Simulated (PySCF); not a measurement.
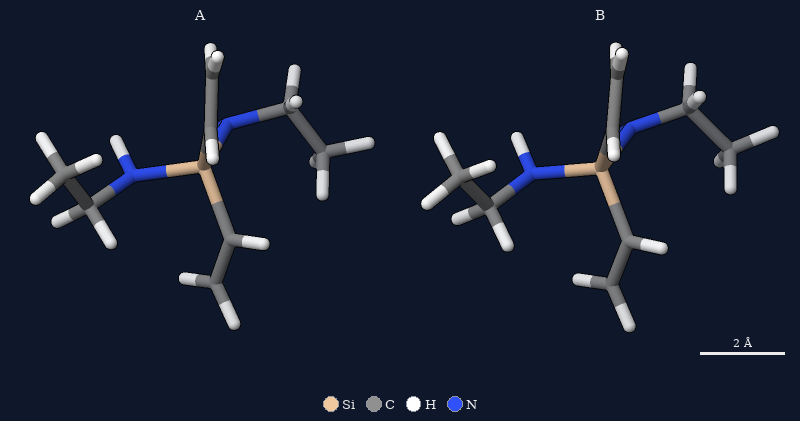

Two geometries of C8H18N2Si, drawn at one scale. One is the start of a relaxation, the other its converged end. Style: stick. Shown at a tilt.

Computed with PySCF 2.14.0, density-fitted response routines, PBE0-D3(BJ)/def2-SVP geometry optimisation, gas phase. 

**Which one is relaxed?**

Structure B is the relaxed one. The start comes from GFN2-xTB. Its atoms were then displaced at random by about 0.03 Å. After 9 geometry steps the energy has fallen by 1.332 eV. An H atom moves most after the best rigid fit: 0.30 Å. Largest moves by element: H 0.30 Å, C 0.18 Å, N 0.14 Å, Si 0.09 Å. Near-neighbour distances that change, for instance: C–H 0.997 → 1.096 Å, C–N 1.527 → 1.447 Å, C–H 1.177 → 1.099 Å, N–Si 1.815 → 1.738 Å. Among the angles between lasting bonds that change: Si–N–C 115.9° → 125.8°, H–C–H 100.0° → 108.3°, C–C–H 118.6° → 111.0°. Cost: 3.5 min on 2 threads of Intel(R) Xeon(R) CPU @ 2.60GHz, on a shared host.
